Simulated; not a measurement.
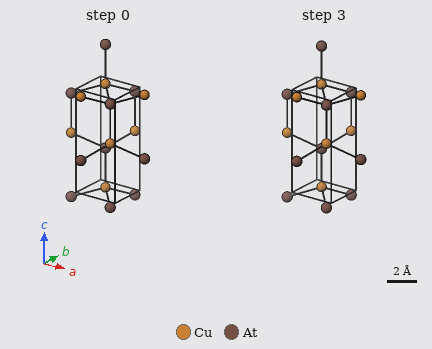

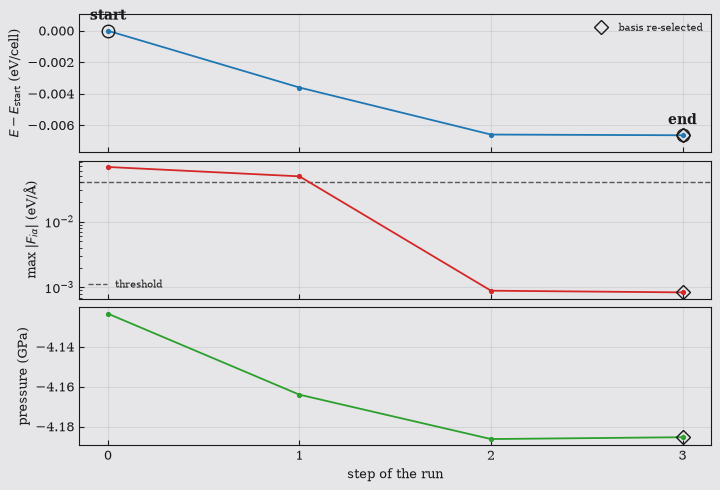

First and last geometry of a relaxation of crystalline CuAt (built on the CuI-type type) (coarse preliminary run), with the history of the run. Style: ball-and-stick. Shown: the cell of the calculation, slightly off an axis.

Case: volume 33.906 Å^3/atom.

Level of theory: DFT PBEsol, scalar-relativistic, plane waves, PAW. Settings: plane-wave cutoff 600 eV; k-point mesh 4 × 4 × 4; occupations gaussian; smearing width 0.05 eV; no spin polarisation; cell relaxed at fixed volume; force threshold 0.04 eV/Å; at most 40 steps.

**What do the curves and the structures tell?**

It converged. The energy falls by 6.6 meV per cell of the calculation in 2 accepted moves (3 points after the start). Largest force component: 0.068 eV/Å at the start, 0.00084 eV/Å at the end. The pressure goes from −4.12 to −4.19 GPa. At 1 point the geometry stayed and the basis and grid were re-selected for the new cell (energy shift of less than 0.05 meV per cell of the calculation at most each time). The largest moves relative to the cell, 0.030 Å, are those of Cu and At atoms. Largest moves by element: Cu 0.030 Å, At 0.030 Å. The drawn cell changes at constant volume: a = b 4.563 → 4.583 Å (+0.4 %), c 7.522 → 7.456 Å (−0.9 %). Among the contacts that change: At–Cu 2.875 → 2.789 Å, At–Cu 2.779 → 2.808 Å. The space group stays P6_3mc (No. 186).

Limits of the set-up: the cutoff lies below the recommended one.

Run time: a run of the PBEsol fixed-volume relaxation behind this (4 atoms in its input) needed 12 s (wall time) on 4 threads of Arm Neoverse V2. Launch command: `dft run input.yaml --threads 4 --pin off --max-ram 4096MiB --backend cpu --events-out ev --progress --plain --runs-dir out`. The host was shared, so the time is rough. The program was a development build.
